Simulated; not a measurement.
# Alloy of GaN and ScN (9 of 48 Ga sites exchanged), 96 atoms, part 2 of 2

PAW. Earlier steps stand in the parts before.

### 3 r²SCAN single point

in.yaml

```yaml
crystal:
  lattice:
    - [9.721684, 0.000000, 0.000000]
    - [0.000000, 11.244829, 0.000000]
    - [0.000000, 0.000000, 10.424527]
  atoms:
    - { symbol: Ga, position: [0.165382, 0.083068, 0.253219] }
    - { symbol: Ga, position: [0.997287, 0.330948, 0.248480] }
    - { symbol: Ga, position: [0.501436, 0.079619, 0.749146] }
    - { symbol: Ga, position: [0.334586, 0.334536, 0.248452] }
    - { symbol: Ga, position: [0.334876, 0.342230, 0.749985] }
    - { symbol: Ga, position: [0.165660, 0.587053, 0.250843] }
    - { symbol: Ga, position: [0.166456, 0.584548, 0.748049] }
    - { symbol: Ga, position: [0.999407, 0.834189, 0.249249] }
    - { symbol: Ga, position: [0.002051, 0.830905, 0.749548] }
    - { symbol: Ga, position: [0.834432, 0.080958, 0.251573] }
    - { symbol: Ga, position: [0.834568, 0.074235, 0.748281] }
    - { symbol: Ga, position: [0.667738, 0.335153, 0.253216] }
    - { symbol: Ga, position: [0.499877, 0.583941, 0.250871] }
    - { symbol: Ga, position: [0.499020, 0.587240, 0.747545] }
    - { symbol: Ga, position: [0.333210, 0.830454, 0.250621] }
    - { symbol: Ga, position: [0.332686, 0.833106, 0.748519] }
    - { symbol: Ga, position: [0.834256, 0.584860, 0.251073] }
    - { symbol: Ga, position: [0.667345, 0.830534, 0.248960] }
    - { symbol: Ga, position: [0.663806, 0.834429, 0.749642] }
    - { symbol: Ga, position: [0.994824, 0.162988, 0.496539] }
    - { symbol: Ga, position: [0.999449, 0.162875, 0.004003] }
    - { symbol: Ga, position: [0.338002, 0.167518, 0.502268] }
    - { symbol: Ga, position: [0.163329, 0.418560, 0.003607] }
    - { symbol: Ga, position: [0.000813, 0.671702, 0.497947] }
    - { symbol: Ga, position: [0.998317, 0.666462, 0.002340] }
    - { symbol: Ga, position: [0.667915, 0.163306, 0.501571] }
    - { symbol: Ga, position: [0.499529, 0.419080, 0.497545] }
    - { symbol: Ga, position: [0.503794, 0.422455, 0.000409] }
    - { symbol: Ga, position: [0.334094, 0.670097, 0.500938] }
    - { symbol: Ga, position: [0.166584, 0.913747, 0.497011] }
    - { symbol: Ga, position: [0.164328, 0.916977, 0.001069] }
    - { symbol: Ga, position: [0.831954, 0.417391, 0.494759] }
    - { symbol: Ga, position: [0.833661, 0.419844, 0.005823] }
    - { symbol: Ga, position: [0.663982, 0.668551, 0.497252] }
    - { symbol: Ga, position: [0.669580, 0.666919, 0.002259] }
    - { symbol: Ga, position: [0.500947, 0.915262, 0.501810] }
    - { symbol: Ga, position: [0.501021, 0.912463, 0.998192] }
    - { symbol: Ga, position: [0.832097, 0.914370, 0.499830] }
    - { symbol: Ga, position: [0.835852, 0.912559, 0.998912] }
    - { symbol: Sc, position: [0.166213, 0.079299, 0.741509] }
    - { symbol: Sc, position: [0.999379, 0.332195, 0.750011] }
    - { symbol: Sc, position: [0.499613, 0.081151, 0.249939] }
    - { symbol: Sc, position: [0.662553, 0.333640, 0.741332] }
    - { symbol: Sc, position: [0.831012, 0.589039, 0.747449] }
    - { symbol: Sc, position: [0.330588, 0.170125, 0.993566] }
    - { symbol: Sc, position: [0.167608, 0.418232, 0.490602] }
    - { symbol: Sc, position: [0.674486, 0.166922, 0.996231] }
    - { symbol: Sc, position: [0.331881, 0.666455, 0.994838] }
    - { symbol: N, position: [0.999354, 0.163891, 0.192644] }
    - { symbol: N, position: [0.990308, 0.161022, 0.681933] }
    - { symbol: N, position: [0.325023, 0.170218, 0.191332] }
    - { symbol: N, position: [0.342968, 0.175023, 0.692604] }
    - { symbol: N, position: [0.165282, 0.418733, 0.194981] }
    - { symbol: N, position: [0.171689, 0.421035, 0.687780] }
    - { symbol: N, position: [0.999789, 0.668436, 0.190454] }
    - { symbol: N, position: [0.007648, 0.670195, 0.684262] }
    - { symbol: N, position: [0.674477, 0.170812, 0.194422] }
    - { symbol: N, position: [0.669158, 0.154693, 0.690571] }
    - { symbol: N, position: [0.501425, 0.417983, 0.189685] }
    - { symbol: N, position: [0.492045, 0.426418, 0.683346] }
    - { symbol: N, position: [0.332996, 0.665303, 0.193232] }
    - { symbol: N, position: [0.332616, 0.668254, 0.691563] }
    - { symbol: N, position: [0.167209, 0.916435, 0.190846] }
    - { symbol: N, position: [0.166831, 0.905993, 0.683176] }
    - { symbol: N, position: [0.833292, 0.418793, 0.194313] }
    - { symbol: N, position: [0.833338, 0.419990, 0.680445] }
    - { symbol: N, position: [0.667363, 0.665185, 0.190786] }
    - { symbol: N, position: [0.655948, 0.674068, 0.683172] }
    - { symbol: N, position: [0.500112, 0.906012, 0.185655] }
    - { symbol: N, position: [0.497753, 0.915574, 0.689502] }
    - { symbol: N, position: [0.832722, 0.915511, 0.187831] }
    - { symbol: N, position: [0.833657, 0.909909, 0.688219] }
    - { symbol: N, position: [0.167932, 0.083096, 0.444100] }
    - { symbol: N, position: [0.158081, 0.079461, 0.939624] }
    - { symbol: N, position: [0.991076, 0.327218, 0.436279] }
    - { symbol: N, position: [0.998112, 0.330595, 0.951223] }
    - { symbol: N, position: [0.500947, 0.080957, 0.448051] }
    - { symbol: N, position: [0.502526, 0.075979, 0.938379] }
    - { symbol: N, position: [0.343306, 0.328828, 0.435127] }
    - { symbol: N, position: [0.334191, 0.347916, 0.938159] }
    - { symbol: N, position: [0.166965, 0.595062, 0.437113] }
    - { symbol: N, position: [0.155042, 0.579470, 0.936506] }
    - { symbol: N, position: [0.998138, 0.835883, 0.436545] }
    - { symbol: N, position: [0.001342, 0.830027, 0.939036] }
    - { symbol: N, position: [0.830917, 0.078736, 0.438775] }
    - { symbol: N, position: [0.844034, 0.074347, 0.935512] }
    - { symbol: N, position: [0.665179, 0.332418, 0.443437] }
    - { symbol: N, position: [0.668747, 0.342515, 0.939655] }
    - { symbol: N, position: [0.498719, 0.584651, 0.438284] }
    - { symbol: N, position: [0.510265, 0.584227, 0.935530] }
    - { symbol: N, position: [0.335267, 0.834809, 0.438893] }
    - { symbol: N, position: [0.330887, 0.841281, 0.935574] }
    - { symbol: N, position: [0.833310, 0.585670, 0.440207] }
    - { symbol: N, position: [0.834468, 0.584177, 0.947273] }
    - { symbol: N, position: [0.666064, 0.833525, 0.437276] }
    - { symbol: N, position: [0.668557, 0.831404, 0.938352] }
  symmetry: { detect: false }
kpoints:
  mp_grid: { grid: [1, 1, 1], shift: [0.25, 0.25, 0.25] }
hamiltonian:
  xc: r2scan
scf:
  occupations: { method: fermi_dirac, width: 0.01 }
output:
  forces: true
  eigenvalues: true
  populations: true
  eigenstates: { kpoints: [[0.25, 0.25, 0.25]], e_range: [-6.0, 6.0], localisation: true }
  write_density: true
  write_potential: true
  elf: true
  volumetric_format: npy
```

Started as:

```bash
> dft run in.yaml --threads 4 --pin off --max-ram 61750MiB --runs-dir r --events-out ev --progress --plain --backend cuda --devices 0, --max-vram 37GiB
```

The log of the run:

```text
Pseudopotentials: kind: paw
Functional definition: r2SCAN
  parameter k0 = 0.174
  parameter k1 = 0.065
  parameter a1 = 4.9479
  exchange = r2scan_x(k0 = k0, k1 = k1, a1 = a1)
  correlation = r2scan_c
Crystal: 96 atoms, lattice volume = 1139.595 Å³
Basis set: ecut = 500 eV, 28885 PW (Γ), exchange–correlation on 288×360×320 points (64 copies of the dense FFT grid, shifted against one another)
Bands: 519, of which v1, the nominal top of the filled ones, is band 423 counted from 1 (422 counted from 0)
Symmetry: 1 space group operations
k-points: 1
Non-local potential: Ga, projectors of the file, l = 0: 2, l = 1: 2, l = 2: 3, l = 3: 1
Non-local potential: Sc, projectors of the file, l = 0: 3, l = 1: 2, l = 2: 3, l = 3: 1
Non-local potential: N, projectors of the file, l = 0: 2, l = 1: 2, l = 2: 1
PAW form: soft (Blöchl's): semilocal exchange-correlation on the pseudo side does not see the compensation charge
PAW frozen core: Ga, regenerated for the run's functional (the file was generated under x = pbe(κ = 0.804, μ = 0.2195149727645171), c = pbe(β = 0.06672455060314922))
PAW frozen core: Sc, regenerated for the run's functional (the file was generated under x = pbe(κ = 0.804, μ = 0.2195149727645171), c = pbe(β = 0.06672455060314922))
PAW frozen core: N, regenerated for the run's functional (the file was generated under x = pbe(κ = 0.804, μ = 0.2195149727645171), c = pbe(β = 0.06672455060314922))
PAW one-centre angular grid: Ga, 590 points (default); XC on 160 Gauss nodes
PAW one-centre angular grid: Sc, 590 points (default); XC on 160 Gauss nodes
PAW one-centre angular grid: N, 302 points (default); XC on 160 Gauss nodes
Initial density: superposition of atomic densities (neutral atoms: chi_scale 0, normalization atom), corrected by the library's trained network
Initial wavefunctions: pseudopotential atomic-orbital guess
Functional: x = r2scan, c = r2scan; τ floored in thin density (d = 2e-4 eV/Å³)
SCF iter   1: F=—  HF=-185636.844735 eV  |F-HF|=—  |Δ(HF+E_count)|=         —  Δρ=1.32e-2  dr2=1.67e0  dr2_τ=4.95e0  ethr=1.77e-3  ⟨swp⟩=6.0  Hψ=2046  notcnv=0  defer=35
preconditioner: auto → Resta (q_TF=auto, 2.596 Å⁻¹)  ε∞=4.4  [insulator: Δε(μ)=3.650 eV  Ē_g=17.136 eV  σ=0.010 eV  W_gap=1.00  n_scr=336 (ndim 8)  ℏωp=31.7 eV  f_vac=0.007  D(μ)=0.00/eV (n_scr^D=0)  ε∞_Penn≈4.4]
SCF iter   2: F=—  HF=-185638.229103 eV  |F-HF|=—  |Δ(HF+E_count)|=    1.38e0  Δρ=5.56e-3  dr2=2.38e-1  dr2_τ=1.64e-2  ethr=1.98e-4  ⟨swp⟩=3.0  Hψ=1032  notcnv=0  defer=90
SCF iter   3: F=—  HF=-185638.217511 eV  |F-HF|=—  |Δ(HF+E_count)|=   1.16e-2  Δρ=3.25e-3  dr2=5.01e-2  dr2_τ=3.58e-3  ethr=2.82e-5  ⟨swp⟩=5.0  Hψ=862  notcnv=0  defer=90
SCF iter   4: F=—  HF=-185638.218890 eV  |F-HF|=—  |Δ(HF+E_count)|=   1.38e-3  Δρ=6.85e-4  dr2=4.11e-3  dr2_τ=6.78e-4  ethr=5.92e-6  ⟨swp⟩=3.0  Hψ=777  notcnv=0  defer=90
SCF iter   5: F=—  HF=-185638.215901 eV  |F-HF|=—  |Δ(HF+E_count)|=   2.99e-3  Δρ=1.86e-4  dr2=2.94e-4  dr2_τ=5.26e-5  ethr=4.86e-7  ⟨swp⟩=2.0  Hψ=821  notcnv=0  defer=90
SCF iter   6: F=—  HF=-185638.216086 eV  |F-HF|=—  |Δ(HF+E_count)|=   1.84e-4  Δρ=9.15e-5  dr2=7.69e-5  dr2_τ=1.12e-5  ethr=3.48e-8  ⟨swp⟩=2.0  Hψ=816  notcnv=0  defer=90
SCF iter   7: F=—  HF=-185638.218897 eV  |F-HF|=—  |Δ(HF+E_count)|=   2.81e-3  Δρ=1.50e-5  dr2=2.24e-6  dr2_τ=3.64e-7  ethr=9.09e-9  ⟨swp⟩=2.0  Hψ=866  notcnv=0  defer=90
SCF iter   8: F=—  HF=-185638.218898 eV  |F-HF|=—  |Δ(HF+E_count)|=   1.24e-6  Δρ=6.56e-6  dr2=4.60e-7  dr2_τ=5.99e-8  ethr=2.65e-10  ⟨swp⟩=2.0  Hψ=843  notcnv=0  defer=90
SCF iter   9: F=-185638.218899 eV  HF=-185638.218899 eV  |F-HF|=3.50e-8  |Δ(HF+E_count)|=   1.98e-7  Δρ=2.73e-6  dr2=8.70e-8  dr2_τ=1.21e-8  ethr=1.18e-11  ⟨swp⟩=18.0  Hψ=5985  notcnv=0
SCF 1 converged in 9 iterations: F = -185638.218899 eV  dr2 = 8.70e-8
NSCF: frozen V_eff on 1 k-points
SCF converged after 9 iterations
Free energy (F): -185638.218899 eV
Harris-Foulkes:  -185638.218899 eV  (|F-HF|=3.50e-8)
Internal energy: -185638.218899 eV  (E = F + TS)
E sigma→0 (E₀):  -185638.218899 eV
Fermi energy:    10.801990 eV
--- Per-component energies (eV) ---
  E_band       = -2006.656663
  E_kinetic    = 13202.102585
  E_local      = -86755.053009  (includes V_loc(G=0)·N_el)
  E_nonlocal   = 19711.293436
  E_hartree    = 38992.692323
  E_xc         = -6206.302735
  E_vxc        = -7666.315299  (∫ρ·V_xc dr)
  E_paw        = -93196.130546  (= ΣΔE_a)
  E_vpaw       = -18920.454440  (= ΣTr[D̂ρ^β])
  E_aug_tail   = -0.000732  (compensation charges beyond the density's cutoff)
  E_vtau       = 436.401985  (kinetic-family band-sum trace: ∫τ·v_τ [+ j·A + Jᵃ·Aᵃ] dr)
  E_ewald      = -71357.784968
  E_core_change = -29.035252  (= ΣΔE_core)
  E_smearing   = -0.000000  (= −TS)
  E_closure    = 0.000000  (closes the sum)
  Σ components = -185638.218899   (vs F -185638.218899, Δ=0.00e0)
--- Forces (eV/Å), atoms counted from 1 ---
  atom   1  Ga    -0.00314498     0.01867959    -0.00023801
  atom   2  Ga    -0.01180169    -0.00219797     0.01766005
  atom   3  Ga     0.02438563    -0.01626528    -0.00220398
  atom   4  Ga    -0.00508348    -0.01526678     0.02109808
  atom   5  Ga    -0.00153512     0.03836397    -0.01905292
  atom   6  Ga     0.00740064     0.01370603     0.01559413
  atom   7  Ga     0.00920089     0.00224369    -0.00491042
  atom   8  Ga    -0.00008264    -0.00149827     0.00770893
  atom   9  Ga     0.01907731    -0.01920305    -0.02088138
  atom  10  Ga     0.00021959     0.02200767     0.01756959
  atom  11  Ga    -0.00001654    -0.00246996    -0.02277889
  atom  12  Ga     0.01810368    -0.00928344     0.00845456
  atom  13  Ga    -0.00020798     0.00231904     0.01290951
  atom  14  Ga    -0.01679493     0.01411819    -0.01624601
  atom  15  Ga     0.00946973    -0.01278139     0.00943621
  atom  16  Ga    -0.00486909    -0.00798869    -0.01102667
  atom  17  Ga    -0.00495060    -0.00344494     0.00102204
  atom  18  Ga    -0.00641493    -0.01222715     0.00063013
  atom  19  Ga    -0.01213342    -0.00475694    -0.01465653
  atom  20  Ga    -0.02309840    -0.00196390     0.00126882
  atom  21  Ga     0.01777090    -0.02975692     0.01068178
  atom  22  Ga     0.02381838     0.00351912    -0.00176237
  atom  23  Ga    -0.01046959     0.01573219     0.00527203
  atom  24  Ga     0.01148783     0.00820622    -0.00200102
  atom  25  Ga    -0.01406384    -0.01596662     0.00245515
  atom  26  Ga    -0.00421453    -0.02249472     0.00733460
  atom  27  Ga    -0.00075132    -0.00671851    -0.00517182
  atom  28  Ga     0.02173491     0.01579480    -0.00315758
  atom  29  Ga    -0.00896415     0.01147911    -0.00855648
  atom  30  Ga     0.00135867    -0.00677154     0.00392828
  atom  31  Ga    -0.00484687     0.01581431    -0.00245743
  atom  32  Ga    -0.00575431    -0.01065559     0.02029035
  atom  33  Ga    -0.01479181     0.01346809     0.02891246
  atom  34  Ga    -0.00882589     0.00758873    -0.00014842
  atom  35  Ga     0.01076736    -0.01573908     0.00948440
  atom  36  Ga    -0.00741424     0.00620228     0.00969406
  atom  37  Ga    -0.00958471     0.01412425    -0.01252905
  atom  38  Ga    -0.00067886     0.00151050    -0.01041217
  atom  39  Ga     0.00942769    -0.00047424    -0.00403313
  atom  40  Sc     0.00210924    -0.02446429    -0.04148889
  atom  41  Sc     0.01094408     0.00026151    -0.00819859
  atom  42  Sc    -0.00212602    -0.01725017     0.01505960
  atom  43  Sc    -0.03049405    -0.01389465    -0.04885793
  atom  44  Sc     0.00342497     0.03445149    -0.02824234
  atom  45  Sc    -0.02073833    -0.00145626    -0.01947055
  atom  46  Sc     0.00474428     0.00183222    -0.04082825
  atom  47  Sc     0.02285742    -0.00586135    -0.01558437
  atom  48  Sc    -0.00054507    -0.00294355    -0.03123281
  atom  49  N     -0.00109417    -0.00326514    -0.00650426
  atom  50  N     -0.10333412    -0.06984316    -0.08165484
  atom  51  N     -0.10193648     0.07024831     0.09517633
  atom  52  N      0.09886863     0.05237160    -0.02636190
  atom  53  N      0.00399100     0.00232035     0.00671411
  atom  54  N      0.10988999     0.05324251     0.11931864
  atom  55  N      0.00326508     0.00125487    -0.00231266
  atom  56  N      0.09560838     0.06469814    -0.03493731
  atom  57  N      0.11148077     0.06365461     0.08956492
  atom  58  N     -0.00750511    -0.11178127    -0.02821165
  atom  59  N     -0.00651316    -0.00331814    -0.00432440
  atom  60  N     -0.10076729     0.04963663    -0.03344192
  atom  61  N     -0.00681253     0.00302150     0.13794586
  atom  62  N      0.00719023    -0.00152620     0.01955834
  atom  63  N     -0.00316359    -0.00167907    -0.00168217
  atom  64  N      0.00194946    -0.10150733    -0.03504425
  atom  65  N     -0.00193992    -0.00432657    -0.01056658
  atom  66  N      0.00295982    -0.00747148    -0.13756249
  atom  67  N     -0.00020690     0.00763223    -0.00141903
  atom  68  N     -0.09328951     0.05117574    -0.03458104
  atom  69  N      0.00200100    -0.10905311    -0.04565332
  atom  70  N      0.00126138     0.00854000    -0.00287780
  atom  71  N     -0.00184346    -0.00085048    -0.00362454
  atom  72  N     -0.00202308     0.01347425     0.00405817
  atom  73  N      0.00128280    -0.00241860     0.00578013
  atom  74  N     -0.11266422    -0.05561802     0.10617097
  atom  75  N     -0.10162785    -0.05324942    -0.04665160
  atom  76  N      0.00563669     0.00036146     0.12054659
  atom  77  N     -0.00259572    -0.00257637     0.12601318
  atom  78  N     -0.00579645    -0.12657478    -0.07720571
  atom  79  N      0.09688755    -0.05090866    -0.04557429
  atom  80  N      0.00050323     0.10612896    -0.03393090
  atom  81  N     -0.00359226     0.11046662    -0.05256155
  atom  82  N     -0.10042337    -0.05664554    -0.03246796
  atom  83  N      0.00637729    -0.00428896    -0.00297030
  atom  84  N     -0.00204339     0.00100894     0.00629971
  atom  85  N      0.00851334     0.00459080    -0.00518997
  atom  86  N      0.09344416    -0.04709909    -0.03874818
  atom  87  N      0.00636632     0.01062897     0.00555061
  atom  88  N     -0.00503667     0.11893864     0.11117954
  atom  89  N      0.00457364    -0.00274377    -0.00986911
  atom  90  N      0.10010488    -0.06303575    -0.03588825
  atom  91  N     -0.00180706    -0.00531816    -0.00414279
  atom  92  N      0.00533510     0.11408866    -0.03690648
  atom  93  N      0.00149581    -0.00062163    -0.00451312
  atom  94  N      0.00169081     0.00698613     0.13453143
  atom  95  N      0.00184496    -0.00245929    -0.00103069
  atom  96  N     -0.00041321    -0.00394806    -0.00055781
  max |Σ_I F_I| component: 2.24e-4 eV/Å
--- Band table (eV) ---
  k-point 0: bands = [... 411 lower levels ..., "8.5254", "8.5408", "8.5845", "8.6297", "8.6573", "8.6709", "8.7098", "8.7600", "8.7956", "8.8167", "8.9460", "8.9699", "12.6332", "13.1779", "13.2490", "13.3417", "13.4013", "13.4633", "13.5265", "13.5538", "13.5961", "13.6712", "13.7469", "13.7802", ... 84 higher levels ...]
--- Löwdin populations: 96 sites ---
  site symbol       q [e]
     0     Ga     12.2178
     1     Ga     12.1940
[... 94 atoms left out ...]
  spilling = 0.002471 (of n_electrons = 846.000000)
```

It took 26 s on 1 × NVIDIA H100 80GB HBM3 with 4 threads of AMD EPYC 7R13, shared host; peak host memory 3.1 GiB.

Top filled level 8.970 eV, lowest empty level 12.633 eV: 3.66 eV apart at the single k point (¼, ¼, ¼).

Frontier states and how far they spread:

```
level (eV)  spin  filling  atoms sharing it  main element  its share  largest atom
     -0.30  both     2.00              47.3             N       0.82             –
     -0.26  both     2.00              49.6             N       0.82             –
     -0.21  both     2.00              50.7             N       0.82             –
     -0.17  both     2.00              46.1             N       0.83             –
     -0.15  both     2.00              55.1             N       0.83             –
     -0.02  both     2.00              54.7             N       0.83             –
      0.00  both     2.00              56.7             N       0.84             –
      3.66  both     0.00              90.9             N       0.55             –
```

The largest force by r²SCAN is 0.17 eV/Å, on N54: the geometry is not this level's minimum.

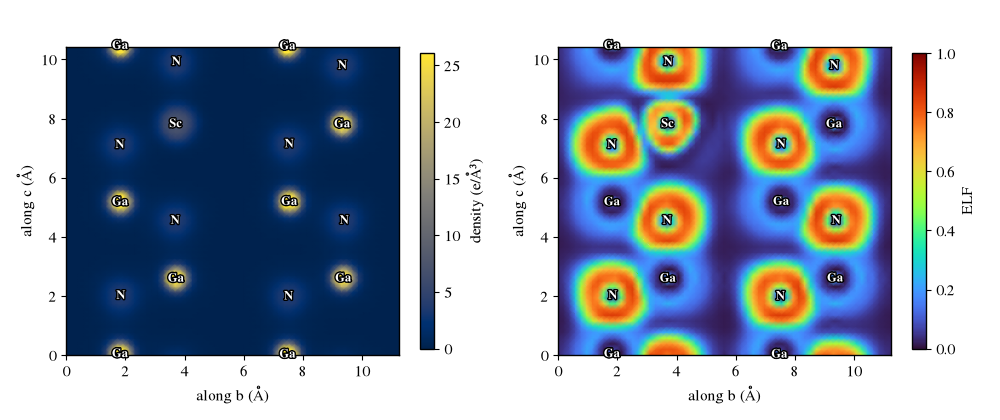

Density (left) and ELF (right) in a lattice plane of the grid's cell (edges 11.24 and 10.42 Å, at 0.001 of the third edge), which holds Ga and Sc and N. Only atoms in the plane are labelled; the density scale stops at 26.06 e/Å³. Both are smooth fields of the valence electrons: close to the nuclei they are not physical.

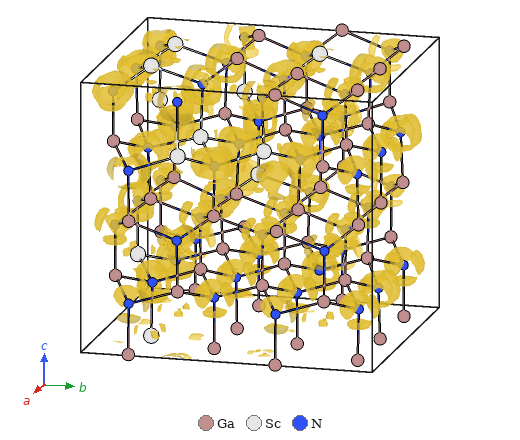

Surface of ELF = 0.81, drawn in one cell.

Maxima of ELF outside the ion cores: 0.87 on the N–Sc line, 0.7 Å from N; 0.87 in the shell around N, 0.7 Å from N; 0.86 on the N–Ga line, 0.7 Å from N.

### 4 Outcome

This closing draws on all 2 parts. Changes of volume or cell count from the first structure of part 1.

```
             level        time  top filled to lowest empty (eV)
PBEsol, relaxation  57 s (GPU)                             3.19
            r²SCAN  26 s (GPU)                             3.66
```

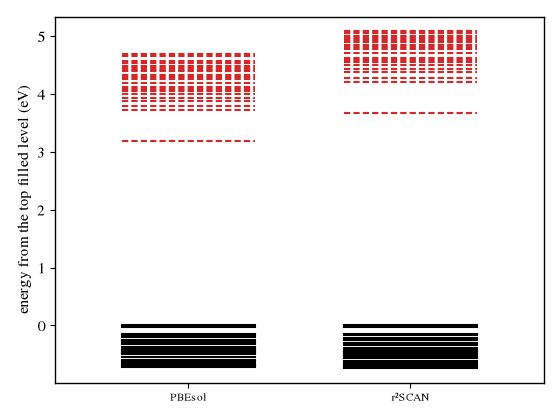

Levels near the gap by PBEsol, r²SCAN: filled black, empty red and dashed.

| quantity | value |
| --- | --- |
| relaxation | 8 recorded steps, 5.90 eV gained |
| largest shift | 0.21 Å (N64) |
| relaxed cell | a = 9.722 Å, b = 11.245 Å, c = 10.425 Å, α = 90.00°, β = 90.00°, γ = 90.00° |
| mean bonds | Ga–N 1.958, N–Sc 2.061 Å |

**In words.** The relaxation lowers the energy by 5.90 eV; the largest shift is 0.21 Å (N64), while the volume changes by +1.0 %. The mean lengths of the listed bonds run from Ga–N 1.96 Å to N–Sc 2.06 Å. With one k point the spacing samples only the states that fold onto it, so it can exceed the gap over the zone.
